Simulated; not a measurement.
C2H12N2Si2W (W(NH)2(CH2SiH3)2) (charge +1, doublet)

```xyz
19

W     0.1088   -0.0004    0.0471
N     0.0405    0.0015    1.8168
H     0.4087    0.0017    2.7719
N     1.7580   -0.0036   -0.6072
H     2.7811   -0.0051   -0.5725
C    -0.8130    1.7630   -0.5993
Si    0.0877    3.3032    0.0826
H    -0.7883    1.7434   -1.7073
H    -1.8604    1.7264   -0.2386
H    -0.0089    3.3071    1.5672
H     1.5071    3.2790   -0.3661
H    -0.6286    4.4798   -0.5037
C    -0.8190   -1.7618   -0.5960
Si    0.0709   -3.3029    0.0980
H    -1.8679   -1.7184   -0.2401
H    -0.7892   -1.7473   -1.7038
H     1.4957   -3.2815   -0.3335
H    -0.0436   -3.3052    1.5813
H    -0.6395   -4.4788   -0.4968
```

Geometry: r2SCAN-D4/def2-SVP; ⟨S²⟩ = 0.80, above the pure value of 0.75; core potentials replace the inner electrons of W.

Computed with UKS PBE0-D4/def2-TZVP.

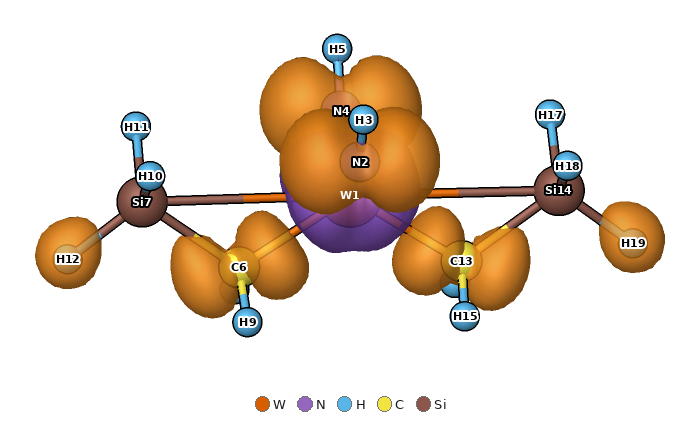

Figure 1. Isosurfaces of the spin density (α minus β) at +0.02 (orange) and −0.02 e/Å³ (purple), seen at a tilt.

### Which atoms carry the spin?

The unpaired spin (1 electron) lies mostly on N4 (about 0.4), N2 (about 0.4), C6 (about 0.1) and C13 (about 0.1), in electrons by Hirshfeld's partition, with opposite, polarisation-induced spin on W1.

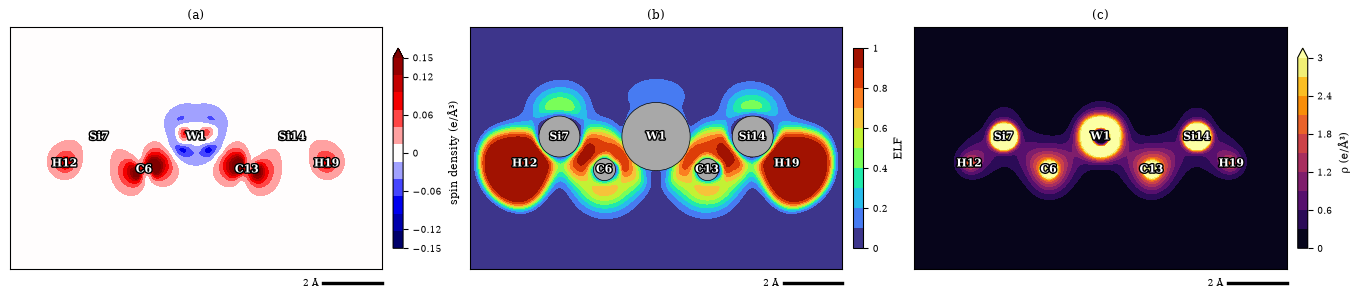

Figure 2. (a) spin density (α minus β); (b) ELF; (c) electron density on the plane of atoms C13, W1 and Si14. Grey discs cover the atomic cores in the ELF map.

### What do the fields say about this system?

Atoms in the plane: W, C, Si and H. C–Si (1.91 Å): ρ is about 0.84 e/Å³ halfway; the ELF peaks at about 0.95 between the atoms: a shared electron pair. C–W (2.09 Å): ρ at the midpoint is about 0.94 e/Å³; the ELF peaks at about 0.85 in the valence shell of C, 0.7 Å from its nucleus, and is about 0.55 at the midpoint. Si–W (3.30 Å): ρ is about 0.31 e/Å³ halfway; the ELF peaks at about 0.80 in the valence shell of Si, 1.1 Å from its nucleus, and is about 0.65 at the midpoint. Si–H (1.50 Å): the density is about 0.8 e/Å³ at the midpoint; the ELF climbs to about 1 towards the hydrogen, as it does in any bond to H.

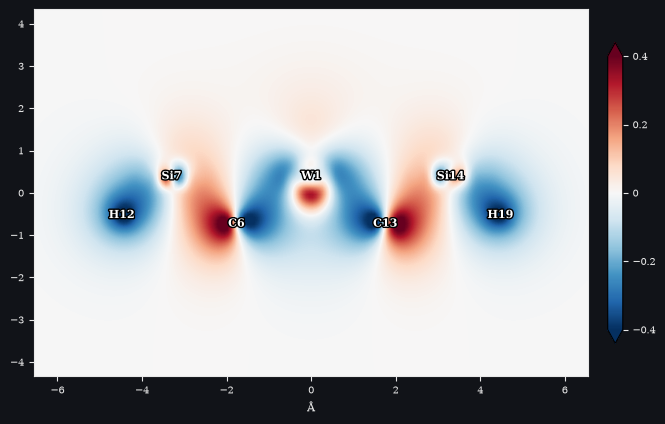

Figure 3. The HOMO (β) on the plane of atoms W1, Si14 and C13 (values in Å⁻³ᐟ²; the overall sign is arbitrary).

### What is the character of this orbital?

It lies mainly on W1 (about 15 %), C6 (about 15 %), C13 (about 15 %), Si7 (about 10 %), Si14 (about 10 %), H12 (about 10 %) and H19 (about 10 %). Its energy is −12.35 eV.

Time and hardware: the PBE0-D4/def2-TZVP single point behind this (19 atoms in its input) took 33 s of wall time on 4 threads of Arm Neoverse V1. The command was `dft run in.yaml --threads 4 --pin off --events-out ev --progress --plain --max-ram 4787MiB`. The host was shared, and the program was a development build.
